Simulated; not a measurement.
**Molecular dynamics, with input and output: C2H7BSi (part 3 of 5)**

The same run, continued: C2H7BSi; RKS PBE/6-31G*. It belongs to a series of runs on one base structure; here: dynamics from the highest image of the converged band.

Geometry of the input (Å):
```
Si -0.8478  1.4012  -0.8340
B  0.3066  -0.0601  -0.1545
C  0.1768  -1.0422  1.2091
C  1.3552  -0.9420  0.3843
H  -2.1684  0.8427  -1.2845
H  -1.1245  2.3908  0.2631
H  -0.2521  2.1464  -1.9950
H  -0.4223  -1.9601  1.3166
H  0.1484  -0.3806  2.0837
H  0.7304  -0.8345  -1.0570
H  2.1632  -1.6186  0.0886
```

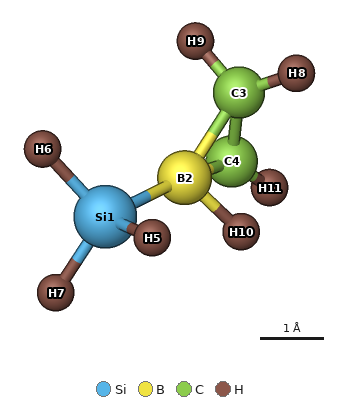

Fig. 1: The geometry at step 44 of the log (ball-and-stick view, seen at a tilt; atoms are numbered from 1 in the order of the input).

## Trajectory as extended XYZ, continued
```
11
Properties=species:S:1:pos:R:3:forces:R:3 step=9 time_fs=4.5 energy=-10729.96019 temperature=66.4
Si   -0.8460    1.4036   -0.8370    0.0577   0.0053   0.2927
B     0.2904   -0.0731   -0.1334    0.0003   0.4095  -0.1968
C     0.1734   -1.0327    1.2166    0.6682  -0.2555  -0.6073
C     1.3687   -0.9447    0.3678   -0.6325   0.1278   0.5788
H    -2.1365    0.8409   -1.3297   -0.1897  -0.0816  -0.0475
H    -1.1827    2.3704    0.2837    0.0945  -0.1025  -0.2221
H    -0.2381    2.1412   -1.9912    0.0637   0.0896   0.0136
H    -0.3984   -1.9575    1.3281   -0.2473  -0.1931  -0.0358
H     0.1383   -0.3907    2.0959    0.1532   0.1989   0.1597
H     0.7615   -0.7724   -1.0649   -0.1249  -0.1826   0.0717
H     2.1343   -1.6556    0.0581    0.1566  -0.0158  -0.0071
11
Properties=species:S:1:pos:R:3:forces:R:3 step=12 time_fs=6.0 energy=-10729.94753 temperature=55.5
Si   -0.8453    1.4045   -0.8376   -0.0099  -0.0982   0.2003
B     0.2850   -0.0761   -0.1270   -0.0017   0.5217  -0.2914
C     0.1746   -1.0302    1.2167    0.4551  -0.4334  -0.1760
C     1.3709   -0.9449    0.3642   -0.3942  -0.1469   0.5316
H    -2.1333    0.8371   -1.3466   -0.1165  -0.0505  -0.0181
H    -1.1987    2.3595    0.2822    0.0914  -0.0457  -0.1811
H    -0.2311    2.1427   -1.9896    0.0618   0.0888   0.0440
H    -0.4027   -1.9695    1.3312   -0.0117   0.2357  -0.0735
H     0.1401   -0.3823    2.1116    0.1870  -0.1251  -0.2581
H     0.7677   -0.7582   -1.0654   -0.1521  -0.2134   0.1057
H     2.1346   -1.6725    0.0459   -0.1092   0.2669   0.1166
11
Properties=species:S:1:pos:R:3:forces:R:3 step=15 time_fs=7.5 energy=-10729.92795 temperature=38.9
Si   -0.8446    1.4053   -0.8381   -0.0930  -0.2334   0.0336
B     0.2796   -0.0781   -0.1211    0.0212   0.5935  -0.3547
C     0.1766   -1.0284    1.2165    0.2836  -0.5601   0.1333
C     1.3724   -0.9454    0.3615   -0.2680  -0.2945   0.4634
H    -2.1326    0.8323   -1.3640   -0.0042  -0.0005   0.0258
H    -1.2128    2.3476    0.2769    0.0688   0.0460  -0.0908
H    -0.2228    2.1461   -1.9871    0.0498   0.0753   0.0811
H    -0.4074   -1.9766    1.3327    0.1508   0.5198  -0.0927
H     0.1459   -0.3764    2.1220    0.1977  -0.3362  -0.5148
H     0.7707   -0.7486   -1.0636   -0.1609  -0.2369   0.1270
H     2.1328   -1.6838    0.0362   -0.2458   0.4270   0.1888
11
Properties=species:S:1:pos:R:3:forces:R:3 step=18 time_fs=9.0 energy=-10729.92616 temperature=37.3
Si   -0.8440    1.4059   -0.8385   -0.1622  -0.3613  -0.1495
B     0.2743   -0.0790   -0.1160    0.0794   0.6128  -0.3653
C     0.1792   -1.0276    1.2165    0.2469  -0.5872   0.1592
C     1.3734   -0.9463    0.3597   -0.3595  -0.2117   0.4131
H    -2.1320    0.8274   -1.3808    0.1028   0.0495   0.0677
H    -1.2254    2.3368    0.2697    0.0354   0.1454   0.0176
H    -0.2135    2.1511   -1.9829    0.0336   0.0564   0.1135
H    -0.4091   -1.9729    1.3322    0.1532   0.5090  -0.0829
H     0.1559   -0.3774    2.1218    0.1854  -0.3269  -0.4698
H     0.7702   -0.7441   -1.0592   -0.1484  -0.2561   0.1284
H     2.1260   -1.6863    0.0303   -0.1667   0.3701   0.1680
11
Properties=species:S:1:pos:R:3:forces:R:3 step=21 time_fs=10.5 energy=-10729.93836 temperature=47.7
Si   -0.8436    1.4062   -0.8390   -0.2010  -0.4378  -0.2833
B     0.2691   -0.0785   -0.1115    0.1662   0.5837  -0.3231
C     0.1822   -1.0279    1.2168    0.3402  -0.5063  -0.0863
C     1.3737   -0.9476    0.3586   -0.6219   0.0614   0.3740
H    -2.1292    0.8236   -1.3961    0.1678   0.0830   0.0924
H    -1.2373    2.3290    0.2628    0.0060   0.2170   0.1028
H    -0.2034    2.1573   -1.9763    0.0198   0.0395   0.1307
H    -0.4078   -1.9588    1.3300   -0.0064   0.2092  -0.0451
H     0.1699   -0.3850    2.1119    0.1582  -0.1096  -0.1396
H     0.7665   -0.7450   -1.0520   -0.1167  -0.2706   0.1110
H     2.1159   -1.6811    0.0280    0.0876   0.1306   0.0665
11
Properties=species:S:1:pos:R:3:forces:R:3 step=24 time_fs=12.0 energy=-10729.94206 temperature=50.9
Si   -0.8432    1.4062   -0.8398   -0.2077  -0.4304  -0.3188
B     0.2643   -0.0770   -0.1077    0.2615   0.5232  -0.2469
C     0.1858   -1.0291    1.2169    0.4641  -0.3448  -0.4131
C     1.3729   -0.9488    0.3582   -0.8654   0.3443   0.2880
H    -2.1229    0.8215   -1.4095    0.1713   0.0904   0.0906
H    -1.2489    2.3258    0.2580   -0.0046   0.2312   0.1298
H    -0.1929    2.1644   -1.9668    0.0129   0.0299   0.1267
H    -0.4068   -1.9404    1.3269   -0.2404  -0.2208   0.0077
H     0.1873   -0.3949    2.0993    0.1256   0.1814   0.2983
H     0.7604   -0.7518   -1.0424   -0.0723  -0.2762   0.0840
H     2.1077   -1.6732    0.0271    0.3551  -0.1283  -0.0462
11
Properties=species:S:1:pos:R:3:forces:R:3 step=26 time_fs=13.0 energy=-10729.94306 temperature=51.9
Si   -0.8431    1.4060   -0.8404   -0.1966  -0.3744  -0.2810
B     0.2614   -0.0753   -0.1055    0.3183   0.4749  -0.1905
C     0.1887   -1.0302    1.2166    0.4740  -0.2248  -0.5099
C     1.3715   -0.9493    0.3582   -0.8938   0.4213   0.1620
H    -2.1167    0.8212   -1.4174    0.1386   0.0800   0.0735
H    -1.2568    2.3264    0.2564    0.0023   0.2037   0.1096
H    -0.1857    2.1695   -1.9590    0.0128   0.0284   0.1122
H    -0.4086   -1.9302    1.3248   -0.3502  -0.4350   0.0390
H     0.2004   -0.3998    2.0937    0.1014   0.3010   0.4961
H     0.7554   -0.7596   -1.0350   -0.0401  -0.2722   0.0675
H     2.1061   -1.6690    0.0261    0.4334  -0.2030  -0.0785
11
Properties=species:S:1:pos:R:3:forces:R:3 step=29 time_fs=14.5 energy=-10729.95892 temperature=65.4
Si   -0.8430    1.4055   -0.8415   -0.1608  -0.2288  -0.1531
B     0.2575   -0.0721   -0.1024    0.3835   0.3976  -0.1113
C     0.1936   -1.0323    1.2153    0.2654  -0.0890  -0.2841
C     1.3681   -0.9494    0.3584   -0.6508   0.2932  -0.1557
H    -2.1050    0.8221   -1.4279    0.0483   0.0455   0.0280
H    -1.2684    2.3308    0.2557    0.0303   0.1180   0.0352
H    -0.1747    2.1777   -1.9454    0.0176   0.0316   0.0768
H    -0.4176   -1.9227    1.3225   -0.3186  -0.4589   0.0617
H     0.2218   -0.4018    2.0944    0.0525   0.2381   0.4740
H     0.7472   -0.7762   -1.0226    0.0061  -0.2508   0.0551
H     2.1113   -1.6662    0.0232    0.3265  -0.0965  -0.0266
11
Properties=species:S:1:pos:R:3:forces:R:3 step=32 time_fs=16.0 energy=-10729.97773 temperature=81.4
Si   -0.8431    1.4049   -0.8427   -0.1103  -0.0468   0.0076
B     0.2544   -0.0681   -0.0996    0.4241   0.3105  -0.0379
C     0.1991   -1.0345    1.2137   -0.1796  -0.0389   0.2940
C     1.3636   -0.9490    0.3584   -0.1924  -0.0074  -0.5644
H    -2.0923    0.8240   -1.4379   -0.0644   0.0000  -0.0299
H    -1.2794    2.3377    0.2557    0.0673   0.0076  -0.0589
H    -0.1634    2.1865   -1.9301    0.0237   0.0370   0.0337
H    -0.4331   -1.9246    1.3214   -0.0569  -0.1558   0.0537
H     0.2443   -0.3990    2.1046   -0.0168  -0.0553   0.1398
H     0.7392   -0.7982   -1.0091    0.0468  -0.2107   0.0646
H     2.1232   -1.6653    0.0200    0.0585   0.1598   0.0976
11
Properties=species:S:1:pos:R:3:forces:R:3 step=35 time_fs=17.5 energy=-10729.97717 temperature=81.1
Si   -0.8432    1.4041   -0.8440   -0.0604   0.1219   0.1331
B     0.2521   -0.0634   -0.0969    0.4466   0.2048   0.0478
C     0.2042   -1.0368    1.2125   -0.6582  -0.0305   0.8703
C     1.3587   -0.9486    0.3573    0.2158  -0.2565  -0.9446
H    -2.0810    0.8259   -1.4485   -0.1584  -0.0381  -0.0811
H    -1.2889    2.3448    0.2546    0.0969  -0.0917  -0.1329
H    -0.1515    2.1961   -1.9140    0.0247   0.0380  -0.0062
H    -0.4497   -1.9297    1.3214    0.2548   0.2034   0.0332
H     0.2665   -0.3975    2.1179   -0.0900  -0.3499  -0.2122
H     0.7321   -0.8246   -0.9941    0.0832  -0.1583   0.0957
H     2.1365   -1.6610    0.0188   -0.1550   0.3570   0.1968
11
Properties=species:S:1:pos:R:3:forces:R:3 step=38 time_fs=19.0 energy=-10729.97726 temperature=81.3
Si   -0.8434    1.4035   -0.8451   -0.0285   0.2355   0.1689
B     0.2508   -0.0583   -0.0940    0.4540   0.0819   0.1676
C     0.2081   -1.0392    1.2129   -0.9690   0.0052   1.1486
C     1.3542   -0.9487    0.3545    0.3759  -0.3168  -1.2099
H    -2.0730    0.8270   -1.4608   -0.1959  -0.0516  -0.1060
H    -1.2964    2.3500    0.2506    0.1065  -0.1532  -0.1583
H    -0.1391    2.2066   -1.8981    0.0150   0.0296  -0.0349
H    -0.4611   -1.9308    1.3222    0.4302   0.3724   0.0183
H     0.2867   -0.4031    2.1270   -0.1385  -0.4663  -0.3449
H     0.7269   -0.8545   -0.9771    0.1205  -0.1073   0.1402
H     2.1467   -1.6493    0.0217   -0.1701   0.3707   0.2105
11
Properties=species:S:1:pos:R:3:forces:R:3 step=41 time_fs=20.5 energy=-10730.00040 temperature=101.1
Si   -0.8436    1.4030   -0.8461   -0.0208   0.2720   0.0920
B     0.2503   -0.0531   -0.0908    0.4385  -0.0400   0.3327
C     0.2103   -1.0415    1.2153   -1.0191   0.1068   1.0205
C     1.3503   -0.9493    0.3496    0.2394  -0.1866  -1.3361
H    -2.0691    0.8270   -1.4753   -0.1607  -0.0331  -0.0942
H    -1.3017    2.3520    0.2433    0.0905  -0.1643  -0.1239
H    -0.1264    2.2176   -1.8830   -0.0071   0.0106  -0.0495
H    -0.4635   -1.9243    1.3234    0.3839   0.2607   0.0158
H     0.3041   -0.4185    2.1292   -0.1400  -0.3556  -0.1831
H     0.7243   -0.8867   -0.9570    0.1633  -0.0745   0.1868
H     2.1537   -1.6299    0.0289    0.0323   0.2040   0.1388
11
Properties=species:S:1:pos:R:3:forces:R:3 step=44 time_fs=22.0 energy=-10730.03278 temperature=128.8
Si   -0.8439    1.4028   -0.8471   -0.0256   0.2346  -0.0827
B     0.2507   -0.0480   -0.0869    0.3817  -0.1289   0.5371
C     0.2107   -1.0436    1.2195   -0.8303   0.2846   0.5595
C     1.3468   -0.9502    0.3422   -0.0684   0.0094  -1.3596
H    -2.0686    0.8264   -1.4918   -0.0680   0.0101  -0.0503
H    -1.3050    2.3505    0.2334    0.0509  -0.1274  -0.0353
H    -0.1139    2.2289   -1.8688   -0.0386  -0.0153  -0.0530
H    -0.4581   -1.9126    1.3250    0.1361  -0.0847   0.0225
H     0.3185   -0.4412    2.1277   -0.0881  -0.0837   0.1994
H     0.7251   -0.9206   -0.9329    0.2115  -0.0738   0.2235
H     2.1616   -1.6062    0.0392    0.3388  -0.0249   0.0389
11
Properties=species:S:1:pos:R:3:forces:R:3 step=47 time_fs=23.5 energy=-10730.06297 temperature=155.0
Si   -0.8441    1.4027   -0.8481   -0.0220   0.1504  -0.3073
B     0.2519   -0.0430   -0.0819    0.2633  -0.1511   0.7591
C     0.2097   -1.0452    1.2247   -0.5410   0.5102   0.0401
C     1.3433   -0.9511    0.3324   -0.2732   0.0670  -1.3507
H    -2.0695    0.8260   -1.5094    0.0447   0.0601   0.0085
H    -1.3072    2.3463    0.2229   -0.0026  -0.0603   0.0846
H    -0.1022    2.2399   -1.8558   -0.0727  -0.0414  -0.0518
H    -0.4498   -1.9027    1.3270   -0.1678  -0.4667   0.0241
H     0.3310   -0.4658    2.1305   -0.0078   0.1687   0.5590
H     0.7306   -0.9561   -0.9040    0.2560  -0.1111   0.2354
H     2.1765   -1.5829    0.0503    0.5230  -0.1258  -0.0008
11
Properties=species:S:1:pos:R:3:forces:R:3 step=50 time_fs=25.0 energy=-10730.11316 temperature=198.1
Si   -0.8444    1.4028   -0.8493    0.0040   0.0616  -0.5146
B     0.2536   -0.0384   -0.0755    0.0779  -0.0873   0.9711
C     0.2076   -1.0459    1.2301   -0.3511   0.6739  -0.1848
C     1.3392   -0.9519    0.3202   -0.1487  -0.1333  -1.3232
H    -2.0695    0.8269   -1.5268    0.1362   0.0975   0.0612
H    -1.3095    2.3408    0.2141   -0.0536   0.0064   0.1986
H    -0.0920    2.2499   -1.8439   -0.1012  -0.0599  -0.0523
H    -0.4448   -1.9025    1.3295   -0.2970  -0.5863   0.0009
H     0.3434   -0.4871    2.1449    0.0455   0.2015   0.5875
H     0.7415   -0.9941   -0.8702    0.2740  -0.1818   0.1948
H     2.2022   -1.5619    0.0616    0.4142   0.0077   0.0609
11
Properties=species:S:1:pos:R:3:forces:R:3 step=53 time_fs=26.5 energy=-10730.18609 temperature=260.6
Si   -0.8446    1.4029   -0.8510    0.0516   0.0124  -0.6385
B     0.2555   -0.0340   -0.0670   -0.1536   0.0516   1.1501
C     0.2049   -1.0454    1.2351   -0.3395   0.6470  -0.0370
C     1.3350   -0.9530    0.3056    0.2624  -0.4917  -1.1753
H    -2.0667    0.8298   -1.5429    0.1771   0.1086   0.0909
H    -1.3130    2.3354    0.2096   -0.0841   0.0397   0.2653
H    -0.0841    2.2587   -1.8332   -0.1176  -0.0654  -0.0586
H    -0.4457   -1.9143    1.3320   -0.1509  -0.3127  -0.0485
H     0.3566   -0.5045    2.1712    0.0376   0.0079   0.2270
H     0.7582   -1.0360   -0.8323    0.2275  -0.2757   0.0541
H     2.2365   -1.5405    0.0744    0.0896   0.2783   0.1704
11
Properties=species:S:1:pos:R:3:forces:R:3 step=56 time_fs=28.0 energy=-10730.25009 temperature=315.5
Si   -0.8448    1.4030   -0.8531    0.1117   0.0302  -0.6359
B     0.2570   -0.0294   -0.0563   -0.3883   0.2251   1.2797
C     0.2015   -1.0438    1.2401   -0.3796   0.4395   0.2001
C     1.3312   -0.9550    0.2889    0.7296  -0.7953  -0.7831
H    -2.0601    0.8350   -1.5571    0.1556   0.0880   0.0891
H    -1.3182    2.3307    0.2106   -0.0839   0.0211   0.2576
H    -0.0786    2.2661   -1.8237   -0.1183  -0.0563  -0.0712
H    -0.4497   -1.9324    1.3334    0.1174   0.1490  -0.0980
H     0.3706   -0.5217    2.2022   -0.0068  -0.2175  -0.2545
H     0.7796   -1.0839   -0.7935    0.0789  -0.3878  -0.2337
H     2.2727   -1.5131    0.0907   -0.2164   0.5038   0.2498
11
Properties=species:S:1:pos:R:3:forces:R:3 step=59 time_fs=29.5 energy=-10730.30276 temperature=361.0
Si   -0.8450    1.4031   -0.8557    0.1764   0.1127  -0.5034
B     0.2578   -0.0244   -0.0430   -0.5811   0.3802   1.3438
C     0.1975   -1.0413    1.2454   -0.3126   0.1819   0.2185
C     1.3287   -0.9584    0.2708    1.0221  -0.8942  -0.1791
H    -2.0502    0.8421   -1.5695    0.0783   0.0390   0.0571
H    -1.3251    2.3265    0.2171   -0.0566  -0.0404   0.1777
H    -0.0757    2.2724   -1.8158   -0.1039  -0.0352  -0.0877
H    -0.4514   -1.9476    1.3328    0.2911   0.4939  -0.1211
H     0.3845   -0.5434    2.2280   -0.0376  -0.3007  -0.5575
H     0.8026   -1.1401   -0.7599   -0.1499  -0.5184  -0.6178
H     2.3046   -1.4752    0.1123   -0.3263   0.5812   0.2694
11
Properties=species:S:1:pos:R:3:forces:R:3 step=62 time_fs=31.0 energy=-10730.37719 temperature=425.1
Si   -0.8450    1.4033   -0.8587    0.2395   0.2300  -0.2780
B     0.2574   -0.0186   -0.0270   -0.7067   0.4740   1.3271
C     0.1929   -1.0386    1.2511   -0.0883  -0.0005  -0.0953
C     1.3280   -0.9634    0.2523    0.9369  -0.7972   0.3225
H    -2.0388    0.8500   -1.5806   -0.0299  -0.0274   0.0071
H    -1.3333    2.3213    0.2273   -0.0185  -0.1133   0.0545
H    -0.0749    2.2778   -1.8098   -0.0788  -0.0084  -0.1030
H    -0.4470   -1.9526    1.3296    0.2618   0.5512  -0.1117
H     0.3976   -0.5712    2.2423   -0.0178  -0.1956  -0.5393
H     0.8225   -1.2076   -0.7393   -0.3020  -0.6264  -0.8274
H     2.3299   -1.4250    0.1396   -0.1961   0.5135   0.2434
11
Properties=species:S:1:pos:R:3:forces:R:3 step=65 time_fs=32.5 energy=-10730.48474 temperature=517.3
Si   -0.8448    1.4037   -0.8619    0.2891   0.3407  -0.0258
B     0.2556   -0.0119   -0.0084   -0.7659   0.4901   1.2262
C     0.1882   -1.0358    1.2565    0.2597  -0.0255  -0.6646
C     1.3289   -0.9698    0.2344    0.4027  -0.6983   0.3404
H    -2.0279    0.8572   -1.5916   -0.1293  -0.0935  -0.0389
H    -1.3418    2.3138    0.2387    0.0113  -0.1624  -0.0719
H    -0.0759    2.2831   -1.8059   -0.0502   0.0155  -0.1108
H    -0.4374   -1.9463    1.3240    0.0317   0.3027  -0.0793
H     0.4104   -0.6030    2.2456    0.0607   0.0417  -0.2216
H     0.8364   -1.2882   -0.7358   -0.1780  -0.5907  -0.5540
H     2.3512   -1.3638    0.1722    0.0681   0.3797   0.2004
11
Properties=species:S:1:pos:R:3:forces:R:3 step=68 time_fs=34.0 energy=-10730.58744 temperature=605.4
Si   -0.8444    1.4044   -0.8652    0.3072   0.4084   0.1819
B     0.2522   -0.0043    0.0127   -0.7732   0.4427   1.0549
C     0.1840   -1.0330    1.2608    0.6537   0.1121  -1.2349
C     1.3306   -0.9775    0.2171   -0.2786  -0.7973  -0.0778
H    -2.0198    0.8625   -1.6033   -0.1788  -0.1406  -0.0568
H    -1.3502    2.3028    0.2486    0.0192  -0.1642  -0.1673
H    -0.0780    2.2887   -1.8044   -0.0251   0.0281  -0.1051
H    -0.4273   -1.9337    1.3168   -0.2966  -0.1124  -0.0392
H     0.4246   -0.6340    2.2442    0.1591   0.2791   0.1902
H     0.8468   -1.3812   -0.7435    0.2063  -0.3408   0.0982
H     2.3737   -1.2944    0.2090    0.2067   0.2849   0.1559
11
Properties=species:S:1:pos:R:3:forces:R:3 step=71 time_fs=35.5 energy=-10730.66622 temperature=673.3
Si   -0.8437    1.4054   -0.8683    0.2812   0.4141   0.2992
B     0.2474    0.0043    0.0359   -0.7382   0.3560   0.8247
C     0.1809   -1.0300    1.2629    0.9702   0.2610  -1.4511
C     1.3318   -0.9867    0.1996   -0.6445  -1.0530  -0.5078
H    -2.0154    0.8649   -1.6163   -0.1557  -0.1572  -0.0327
H    -1.3582    2.2884    0.2550   -0.0007  -0.1112  -0.2120
H    -0.0806    2.2949   -1.8052   -0.0082   0.0242  -0.0835
H    -0.4234   -1.9232    1.3087   -0.5173  -0.3863  -0.0038
H     0.4421   -0.6591    2.2465    0.1914   0.3665   0.3637
H     0.8618   -1.4814   -0.7492    0.6350   0.0285   0.7136
H     2.4001   -1.2188    0.2492   -0.0133   0.2575   0.0898
11
Properties=species:S:1:pos:R:3:forces:R:3 step=74 time_fs=37.0 energy=-10730.74373 temperature=739.8
Si   -0.8428    1.4067   -0.8711    0.2176   0.3625   0.3240
B     0.2410    0.0136    0.0607   -0.6584   0.2350   0.5286
C     0.1796   -1.0266    1.2624    1.0965   0.1979  -1.1627
C     1.3319   -0.9978    0.1812   -0.5930  -1.2234  -0.6167
H    -2.0142    0.8639   -1.6298   -0.0685  -0.1458   0.0278
H    -1.3662    2.2717    0.2568   -0.0472  -0.0098  -0.2045
H    -0.0834    2.3016   -1.8078    0.0004   0.0043  -0.0487
H    -0.4301   -1.9205    1.3005   -0.4598  -0.2589   0.0232
H     0.4635   -0.6767    2.2560    0.1021   0.2644   0.1439
H     0.8902   -1.5810   -0.7401    0.9241   0.3614   1.0115
H     2.4257   -1.1376    0.2913   -0.5138   0.2126  -0.0263
11
Properties=species:S:1:pos:R:3:forces:R:3 step=76 time_fs=38.0 energy=-10730.79742 temperature=785.9
Si   -0.8422    1.4077   -0.8729    0.1655   0.3081   0.3076
B     0.2360    0.0200    0.0779   -0.5789   0.1274   0.2855
C     0.1798   -1.0241    1.2609    1.0777   0.0206  -0.7945
C     1.3313   -1.0063    0.1683   -0.4463  -1.1697  -0.4507
H    -2.0144    0.8614   -1.6386    0.0090  -0.1293   0.0780
H    -1.3721    2.2603    0.2556   -0.0893   0.0760  -0.1777
H    -0.0852    2.3061   -1.8101    0.0033  -0.0149  -0.0218
H    -0.4402   -1.9219    1.2952   -0.2880   0.0140   0.0363
H     0.4792   -0.6851    2.2644   -0.0029   0.1400  -0.1268
H     0.9198   -1.6436   -0.7223    0.9934   0.4947   0.9877
H     2.4374   -1.0809    0.3191   -0.8434   0.1330  -0.1236
```

Time and hardware: the PBE/6-31G* dynamics run behind this (11 atoms in its input) needed 8.9 min of wall time on one thread of Arm Neoverse V1, with a peak memory of 0.15 GiB. Command: `dft run input.yaml --threads 1 --pin off --max-ram 2048MiB --backend cpu --events-out ev --progress --plain --runs-dir out`. The host was shared with other jobs. The program was a development build.
